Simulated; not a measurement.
The system is 1 ML Cr on Pd(111), hcp site, 2 substrate layers.

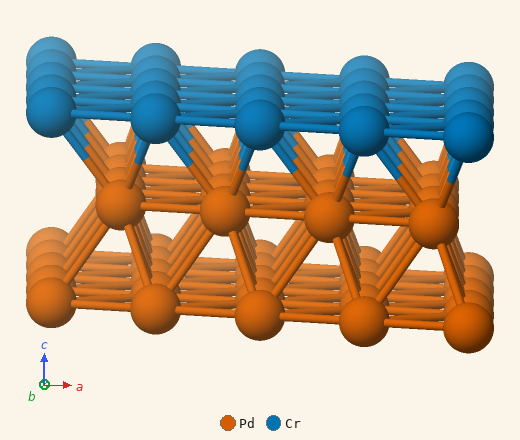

The structure (palladium orange, chromium blue). 4×2×1 cells are drawn. Some periodic images of atoms are drawn too.

The cell holds 6 atoms: 4 Pd and 2 Cr. Its edges and angles: a = 2.753 Å, b = 5.506 Å, c = 18.376 Å, α = 90.0°, β = 90.0°, γ = 120.0°. pseudomorphic film on a typed substrate lattice, hard-sphere layer spacings, unrelaxed, 14 A of vacuum. Vacuum lies along c.

```
Pd Cr
1.0
     2.75277    0.00000    0.00000
    -2.75277    4.76793    0.00000
     0.00000    0.00000   18.37611
Pd Cr
4 2
Cartesian
  0.0000 0.0000 7.0000
  -1.3764 2.3840 7.0000
  1.3764 0.7947 9.2476
  0.0000 3.1786 9.2476
  0.0000 0.0000 11.3761
  -1.3764 2.3840 11.3761
```

Level of theory: LDA; plane-wave spin-polarised DFT, collinear, PAW, self-consistent single point; PAW set soft_1. Run with cutoff 420 eV, 14×7×1 k-mesh, Fermi-Dirac occupations, smearing width 0.1 eV, search for lower states off, initial order antiferro q=(0,1/2,0) +-, supercell matrix ([1, 0, 0], [0, 2, 0], [0, 0, 1]), start orbitals atoms, PAW set soft 1, starting moments 0 0 0 0 2.5 -2.5 μB. Functional: LDA. The program's own search for lower states was off in the run that this rests on.

**Question.** Predict the site moment.

Opposed moments of equal size cancel, so the cell has no net moment. Symmetry leaves 3 kinds of site among the 6 atoms, and equivalent atoms carry values of equal size. Of the site moment by atom, the largest in size is 2.88 μB, on Cr5.

Site moment by atom:

```
atom  site moment (μB)
 Pd1              0.01
 Pd2             -0.01
 Pd3              0.00
 Pd4              0.00
 Cr5              2.88
 Cr6             -2.88
```

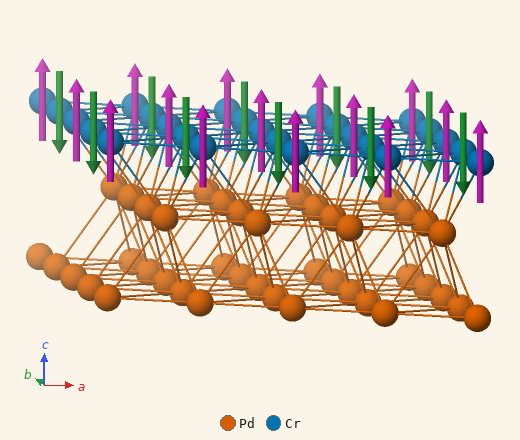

Site moment as arrows, the longest 2.88 μB. Up and down stand for the sign. Arrows give size and sign along the axis of quantisation, drawn up and down the page. The two directions have two colours. 4×2×1 cells are drawn.

[Logs and program files are shortened in this print: banners, set-up blocks, solver, clock and traceback lines can be left out without a mark of their own.]

The run (SCF, LDA, spin-polarised, CrPd2, 6 atoms, k-mesh 14×7×1, cutoff 420 eV) took 26 s on 4 threads of Arm Neoverse V2, shared host.

[Logs are printed without paths, hosts, clocks, repeated set-up lines and the standing remarks that a program may print on its own settings, such as how far it seeks lower states.]

[Hosts, paths, dates, database ids (printed as entryN), source tags and the programs' standing remarks are cut or masked in the printed files.]

[Where a cell is said to come from a database of computed structures, the database is the Materials Project.]
